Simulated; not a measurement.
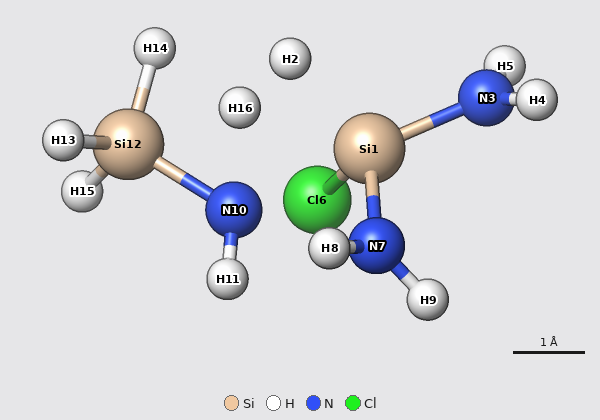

The starting structure (ball-and-stick view, seen at a tilt; atoms are numbered from 1 in the order of the input). Bond lengths as drawn: Cl–Si 2.13 Å, H–N 1.06 Å, H–Si 1.46 Å and N–Si 1.82 Å.

## Run report: Si₂N₃H₁₀Cl, geometry relaxation (part 1 of 2)

The run: geometry relaxation of Si₂N₃H₁₀Cl. Method and program: RHF/def2-SVP.

The input holds or restrains some coordinates. It belongs to a series of runs on one base structure; here: pulled along the bonds that form and break, towards end A. Figures and captions count atoms from 1; the log counts them from 0 in places.

Log:
```
The last accepted step is kept in [file] (removed where the run ends without a failure and the disk answers)
Engine: dft, aarch64-unknown-linux-gnu
Functional definition: HF
  exchange = exact_x
  correlation = 0
1553 factors; integrals over basis functions are off by at most 3.4e-4 eV
mean field evaluation 1: about -32808.2006 eV, gradient 5.1e1 eV
mean field evaluation 2: about -32808.2836 eV, gradient 5.1e1 eV
mean field evaluation 4: about -32814.5325 eV, gradient 5.6e0 eV
mean field evaluation 8: about -32814.6426 eV, gradient 3.9e-1 eV
mean field -32814.64403101 eV, -1205.9159255749 hartree, gradient 2.0e-5 eV, S^2 0.000000; 0 other end points of the search recorded, 0 dependent functions left out
the calculation of the forces begins
reference -32814.64403101 eV, -1205.9159255749 hartree; 38, 38 occupied and 108, 108 virtual orbitals, 1553 factors
relax step   1: F+E_penalty+E_count = -32814.64403101 eV  Δ(F+E_penalty+E_count) = +0.000e0 eV  max|allowed force component| = 5.859e0 eV/Å  E_restraint = 28.10018611 eV  max|allowed force component, restraints' pulls added| = 3.459e1 eV/Å  Δτ_max = 0.0000 Å  (41 SCF iters, accepted)
  distance Si 0 - N 9 = 2.1200 Å
  distance H 15 - H 1 = 0.9938 Å
  distance Si 0 - H 1 = 1.8100 Å
  distance H 15 - N 9 = 1.4964 Å
these checks for a lower state are left out or cut short: starts, cluster_reference, orbital_swaps, neighbouring_geometries, increment
1553 factors; integrals over basis functions are off by at most 3.9e-4 eV
mean field evaluation 16: about -32816.3324 eV, gradient 2.2e-2 eV
mean field -32816.41942996 eV, -1205.9811702831 hartree, gradient 2.8e-5 eV, S^2 0.000000; 0 other end points of the search recorded, 0 dependent functions left out
[... from here on the field's lines of each further geometry are left out, up to the last ...]
relax step   2: F+E_penalty+E_count = -32816.41942996 eV  Δ(F+E_penalty+E_count) = -1.775e0 eV  max|allowed force component| = 5.242e0 eV/Å  E_restraint = 12.92757940 eV  max|allowed force component, restraints' pulls added| = 2.409e1 eV/Å  Δτ_max = 0.1934 Å  (42 SCF iters, accepted)
relax step   3: F+E_penalty+E_count = -32818.02822445 eV  Δ(F+E_penalty+E_count) = -1.609e0 eV  max|allowed force component| = 4.814e0 eV/Å  E_restraint = 4.27508967 eV  max|allowed force component, restraints' pulls added| = 1.125e1 eV/Å  Δτ_max = 0.1948 Å  (34 SCF iters, accepted)
relax step   4: F+E_penalty+E_count = -32819.78488968 eV  Δ(F+E_penalty+E_count) = -1.757e0 eV  max|allowed force component| = 5.328e0 eV/Å  E_restraint = 0.61627759 eV  max|allowed force component, restraints' pulls added| = 4.329e0 eV/Å  Δτ_max = 0.1944 Å  (33 SCF iters, accepted)
relax step   5: F+E_penalty+E_count = -32821.29139315 eV  Δ(F+E_penalty+E_count) = -1.507e0 eV  max|allowed force component| = 2.335e0 eV/Å  E_restraint = 0.04626082 eV  max|allowed force component, restraints' pulls added| = 1.456e0 eV/Å  Δτ_max = 0.1990 Å  (31 SCF iters, accepted)
relax step   6: F+E_penalty+E_count = -32821.94453268 eV  Δ(F+E_penalty+E_count) = -6.531e-1 eV  max|allowed force component| = 2.053e0 eV/Å  E_restraint = 0.01713728 eV  max|allowed force component, restraints' pulls added| = 1.967e0 eV/Å  Δτ_max = 0.1974 Å  (32 SCF iters, accepted)
relax step   7: F+E_penalty+E_count = -32822.26074930 eV  Δ(F+E_penalty+E_count) = -3.162e-1 eV  max|allowed force component| = 1.821e0 eV/Å  E_restraint = 0.01660230 eV  max|allowed force component, restraints' pulls added| = 1.415e0 eV/Å  Δτ_max = 0.1946 Å  (32 SCF iters, accepted)
relax step   8: F+E_penalty+E_count = -32822.41546358 eV  Δ(F+E_penalty+E_count) = -1.547e-1 eV  max|allowed force component| = 1.506e0 eV/Å  E_restraint = 0.02629434 eV  max|allowed force component, restraints' pulls added| = 7.198e-1 eV/Å  Δτ_max = 0.2000 Å  (31 SCF iters, accepted)
relax step   9: F+E_penalty+E_count = -32822.50216621 eV  Δ(F+E_penalty+E_count) = -8.670e-2 eV  max|allowed force component| = 1.278e0 eV/Å  E_restraint = 0.02914961 eV  max|allowed force component, restraints' pulls added| = 2.997e-1 eV/Å  Δτ_max = 0.2000 Å  (31 SCF iters, accepted)
relax step  10: F+E_penalty+E_count = -32822.52398738 eV  Δ(F+E_penalty+E_count) = -2.182e-2 eV  max|allowed force component| = 1.193e0 eV/Å  E_restraint = 0.02923148 eV  max|allowed force component, restraints' pulls added| = 7.286e-1 eV/Å  Δτ_max = 0.1740 Å  (31 SCF iters, accepted)
relax step  11: F+E_penalty+E_count = -32822.55356832 eV  Δ(F+E_penalty+E_count) = -2.958e-2 eV  max|allowed force component| = 1.124e0 eV/Å  E_restraint = 0.02982756 eV  max|allowed force component, restraints' pulls added| = 5.493e-1 eV/Å  Δτ_max = 0.1195 Å  (32 SCF iters, accepted)
relax step  12: F+E_penalty+E_count = -32822.57826330 eV  Δ(F+E_penalty+E_count) = -2.469e-2 eV  max|allowed force component| = 1.243e0 eV/Å  E_restraint = 0.02719416 eV  max|allowed force component, restraints' pulls added| = 6.351e-1 eV/Å  Δτ_max = 0.1929 Å  (32 SCF iters, accepted)
relax step  13: F+E_penalty+E_count = -32822.60217490 eV  Δ(F+E_penalty+E_count) = -2.391e-2 eV  max|allowed force component| = 1.382e0 eV/Å  E_restraint = 0.02503896 eV  max|allowed force component, restraints' pulls added| = 8.765e-1 eV/Å  Δτ_max = 0.1930 Å  (32 SCF iters, accepted)
relax step  14: F+E_penalty+E_count = -32822.63083438 eV  Δ(F+E_penalty+E_count) = -2.866e-2 eV  max|allowed force component| = 1.222e0 eV/Å  E_restraint = 0.02468318 eV  max|allowed force component, restraints' pulls added| = 7.316e-1 eV/Å  Δτ_max = 0.1924 Å  (33 SCF iters, accepted)
relax step  15: F+E_penalty+E_count = -32822.65702288 eV  Δ(F+E_penalty+E_count) = -2.619e-2 eV  max|allowed force component| = 1.154e0 eV/Å  E_restraint = 0.02393555 eV  max|allowed force component, restraints' pulls added| = 1.688e-1 eV/Å  Δτ_max = 0.1997 Å  (31 SCF iters, accepted)
relax step  16: F+E_penalty+E_count = -32822.65918886 eV  Δ(F+E_penalty+E_count) = -2.166e-3 eV  max|allowed force component| = 1.128e0 eV/Å  E_restraint = 0.02345547 eV  max|allowed force component, restraints' pulls added| = 2.041e-1 eV/Å  Δτ_max = 0.1258 Å  (32 SCF iters, accepted)
the calculation of the forces begins
reference -32822.66389245 eV, -1206.2106500467 hartree; 38, 38 occupied and 108, 108 virtual orbitals, 1553 factors
relax step  17: F+E_penalty+E_count = -32822.66389245 eV  Δ(F+E_penalty+E_count) = -4.704e-3 eV  max|allowed force component| = 1.144e0 eV/Å  E_restraint = 0.02289726 eV  max|allowed force component, restraints' pulls added| = 9.663e-2 eV/Å  Δτ_max = 0.0719 Å  (32 SCF iters, accepted)
  distance Si 0 - N 9 = 3.0373 Å
  distance H 15 - H 1 = 1.8701 Å
  distance Si 0 - H 1 = 1.4634 Å
  distance H 15 - N 9 = 1.0266 Å
1553 factors; integrals over basis functions are off by at most 8.8e-4 eV
mean field evaluation 128: about -32822.6639 eV, gradient 1.7e-5 eV
```

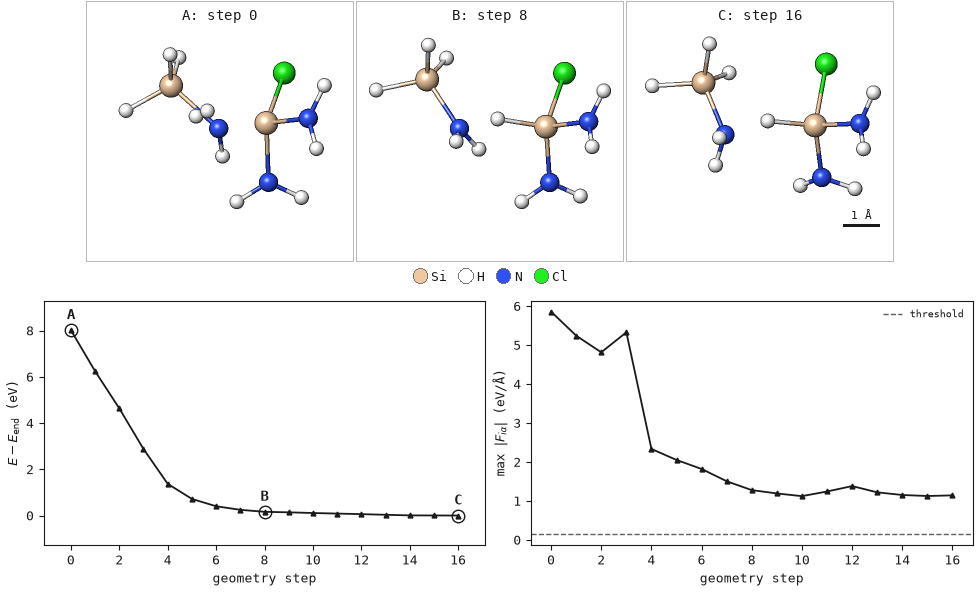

Frames of the restrained relaxation (ball-and-stick view, seen at a tilt) above the curves, on which the letters mark them (the first geometry is step 0 here and step 1 in the log).

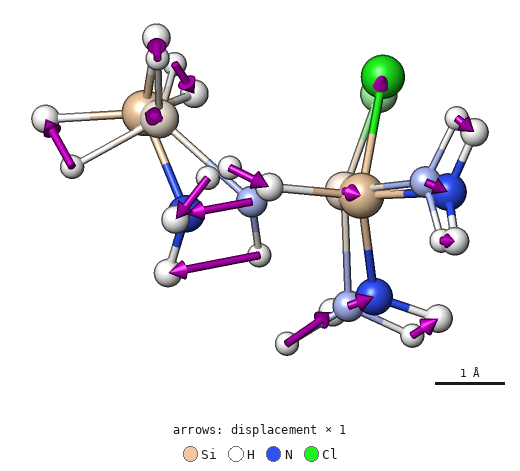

Start (faint) and end (solid) with the displacements as pink arrows, at true length (ball-and-stick view, seen at a tilt). The two geometries are laid on each other by the best rigid fit. The atom that moves furthest after the best rigid fit is H11 (1.45 Å). Largest moves by element: H 1.45 Å, N 1.00 Å, Cl 0.67 Å, Si 0.39 Å. Among the contacts that change: N10–H16 1.496 → 1.027 Å, Si1–H2 1.810 → 1.463 Å, Si1–N7 1.819 → 1.706 Å, Si1–N3 1.820 → 1.719 Å. New bonds form: N10–H16 (1.50 → 1.03 Å). Among the angles that change: H4–N3–H5 120.0° → 111.9°, N3–Si1–Cl6 109.5° → 103.1°, Cl6–Si1–N7 109.5° → 115.7°. The energy falls by 8.020 eV in 16 geometry steps. The largest force component goes from 5.9 to 1.1 eV/Å. (Atoms are counted from 1 in the order of the input.)

```
mean field -32822.66389245 eV, -1206.2106500467 hartree, gradient 1.7e-5 eV, S^2 0.000000; 1 other end points of the search recorded, 0 dependent functions left out
the calculation of the forces begins
reference -32822.66389245 eV, -1206.2106500467 hartree; 38, 38 occupied and 108, 108 virtual orbitals, 1553 factors
Total energy: -32822.66389245 eV, -1206.2106500467 hartree
Atom 0 at     0.299821    -0.094036    -0.149472 Å, force     0.493457    -0.042965    -0.420535 eV/Å
Atom 1 at     0.332783    -0.284590     1.301105 Å, force     0.255314     0.045938    -0.044713 eV/Å
Atom 2 at     1.847291    -0.135205    -0.897141 Å, force    -0.020159    -0.039422     0.030096 eV/Å
Atom 3 at     2.398624    -0.972319    -0.901997 Å, force    -0.031423     0.036782    -0.003071 eV/Å
Atom 4 at     2.415295     0.686385    -0.960187 Å, force    -0.019312    -0.013524     0.001830 eV/Å
Atom 5 at    -0.325079     1.878741    -0.464370 Å, force    -0.019633     0.065243     0.014945 eV/Å
Atom 6 at    -0.629591    -1.297816    -0.921625 Å, force     0.021240     0.042091    -0.033227 eV/Å
Atom 7 at    -1.590196    -1.426083    -0.676421 Å, force     0.019668    -0.006737     0.001339 eV/Å
Atom 8 at    -0.466989    -1.443313    -1.901190 Å, force    -0.019595    -0.002529     0.067704 eV/Å
Atom 9 at    -2.191659    -0.323362     1.572446 Å, force     0.499633    -0.329852     0.804741 eV/Å
Atom 10 at    -2.832662    -1.091624     1.479956 Å, force    -0.016123     0.006563    -0.000481 eV/Å
Atom 11 at    -2.848712     1.178826     2.182716 Å, force    -0.045240    -0.029420     0.012704 eV/Å
Atom 12 at    -3.726795     0.978772     3.367693 Å, force     0.001933    -0.007182     0.001226 eV/Å
Atom 13 at    -1.722180     2.040140     2.590803 Å, force     0.008634     0.002721    -0.009060 eV/Å
Atom 14 at    -3.672018     1.833910     1.143240 Å, force     0.015695    -0.018641    -0.013913 eV/Å
Atom 15 at    -1.342636    -0.655225     2.044644 Å, force    -1.144086     0.290934    -0.409587 eV/Å
Dipole moment:     0.082274    -0.575122     0.075793 e Å
```

Trajectory as extended XYZ (Å, eV, eV/Å), 14 of the 17 frames kept, from step=1 to step=17:
```
16
Properties=species:S:1:pos:R:3:forces:R:3 step=1 energy=-32814.64403
Si    0.0000    0.0000    0.0000   -2.8364  -1.8064  -1.7013
H     0.0000    0.0000    1.8100    0.8477   0.1377  -1.0510
N     1.7163    0.0000   -0.6061   -1.2962   0.3153   0.6562
H     2.2145   -0.9180   -0.7868   -0.9590   2.4282   0.4370
H     2.2175    0.9180   -0.7783   -0.8723  -2.4655   0.3409
Cl   -1.0032    1.7381   -0.7093    2.9223   1.7681  -1.6073
N    -0.8572   -1.4851   -0.6061    2.3841  -1.2797  -1.4573
H    -1.3922   -2.1014    0.0704    1.3168   1.4736  -2.1991
H    -0.8219   -1.7344   -1.6357    0.2076  -0.1671   2.6341
N    -2.0118    0.0064    0.6685   -1.3363   0.6285   5.8587
H    -2.7337   -0.5991    0.1827    1.5934   1.0677   1.7995
Si   -2.4996    1.0515    2.0764   -1.9949  -0.3570  -2.2903
H    -3.1658    0.2316    3.0842   -0.2526  -0.0831   0.5940
H    -1.3120    1.6688    2.6596    0.3101   0.1057   0.1804
H    -3.4129    2.0936    1.6165   -0.3241   0.5103   0.1698
H    -0.9927    0.0032    1.7642    0.2899  -2.2764  -2.3643
16
Properties=species:S:1:pos:R:3:forces:R:3 step=2 energy=-32816.41943
Si    0.0976   -0.0167    0.0082   -2.2428  -1.2736  -0.2539
H     0.1530    0.0006    1.7274    0.7802   0.0608  -2.4689
N     1.7245    0.0011   -0.6068   -0.3758   0.0888  -0.0328
H     2.2101   -0.9011   -0.7844   -0.4943   1.8512   0.1936
H     2.2136    0.9017   -0.7766   -0.4556  -1.8272   0.1525
Cl   -0.9679    1.7451   -0.7197    2.4758   0.3546  -0.7095
N    -0.8275   -1.4861   -0.6096    1.9638  -0.1558  -0.0155
H    -1.3801   -2.0876    0.0516    1.2756   1.2015  -1.8629
H    -0.8182   -1.7371   -1.6187    0.1485   0.0066   1.8917
N    -2.1215    0.0002    0.7921    1.2812   1.6104   5.2417
H    -2.7352   -0.5950    0.2012    1.4224   0.1687   1.9640
Si   -2.5314    1.0677    2.0863   -2.4365   0.3805  -0.8800
H    -3.1700    0.2314    3.0921   -0.3716   0.0980   0.8845
H    -1.3122    1.6683    2.6598    0.1855  -0.1295  -0.0543
H    -3.4199    2.1026    1.6171   -0.5900   0.8568   0.1570
H    -1.1696   -0.0219    1.6903   -2.5665  -3.2917  -4.2073
16
Properties=species:S:1:pos:R:3:forces:R:3 step=3 energy=-32818.02822
Si    0.2155   -0.0288    0.0177   -4.8145  -1.1463   0.3503
H     0.2586    0.0057    1.6330    0.3373  -0.0329  -2.2262
N     1.7366    0.0006   -0.6167    1.4424   0.0396  -0.8749
H     2.2099   -0.8865   -0.7849    0.0509   1.1435  -0.0550
H     2.2134    0.8872   -0.7770    0.0204  -1.1418  -0.0519
Cl   -0.9427    1.7371   -0.7201    2.4011  -0.3229  -0.2611
N    -0.8066   -1.4773   -0.6014    2.1281   0.5490   0.3425
H    -1.3665   -2.0763    0.0359    1.1355   0.9489  -1.3558
H    -0.8170   -1.7343   -1.6019    0.1315   0.1449   1.5554
N    -2.2102    0.0154    0.9028    1.3093  -0.7524   1.9985
H    -2.7202   -0.5973    0.2259    1.8129   0.8036   2.0887
Si   -2.5642    1.0834    2.0950   -2.4748   1.8065   1.2326
H    -3.1753    0.2344    3.1045   -0.5044   0.2854   1.2051
H    -1.3117    1.6647    2.6570   -0.0789  -0.1436  -0.1275
H    -3.4290    2.1155    1.6187   -0.8269   1.1343   0.1149
H    -1.3453   -0.0703    1.6217   -2.0698  -3.3161  -3.9355
16
Properties=species:S:1:pos:R:3:forces:R:3 step=5 energy=-32821.29139
Si    0.2731   -0.0687   -0.0711   -2.3346   0.0009  -0.1437
H     0.3019    0.0026    1.4017   -0.1440  -0.0927  -0.1333
N     1.8045   -0.0105   -0.7072    0.2314  -0.1623  -0.5556
H     2.2959   -0.8682   -0.8248    0.6085   0.1173  -0.1936
H     2.2824    0.8563   -0.8155    0.4794  -0.1153  -0.1934
Cl   -0.7305    1.7245   -0.7472    0.9294  -0.5575   0.1011
N    -0.6299   -1.4833   -0.5815    0.8910   0.3363   0.0540
H    -1.2639   -2.0082    0.0006    0.4377   0.3098  -0.1457
H    -0.7686   -1.7041   -1.5531    0.1853   0.1003   0.1715
N    -2.4583   -0.0833    1.1005    2.1592  -0.9982   0.9400
H    -2.7323   -0.5486    0.2685   -0.0596   0.4122  -0.0057
Si   -2.7026    1.1404    2.2079   -1.4555   0.7745   0.4747
H    -3.2805    0.3511    3.3297   -0.2785   0.8993   0.5738
H    -1.3805    1.6544    2.6453   -0.0921   0.0685   0.0046
H    -3.5327    2.2562    1.6622   -0.0181  -0.1353   0.4554
H    -1.5325   -0.3375    1.4941   -1.5395  -0.9579  -1.4040
```

Time and hardware: the run behind this (16 atoms in its input) took 32 s (wall time) on 4 threads of Arm Neoverse V1, with a peak memory of 0.43 GiB. The command was `dft run input.yaml --threads 4 --pin off --max-ram 5120MiB --backend cpu --events-out ev --progress --plain --runs-dir out`. The host was shared, and the program was a development build.
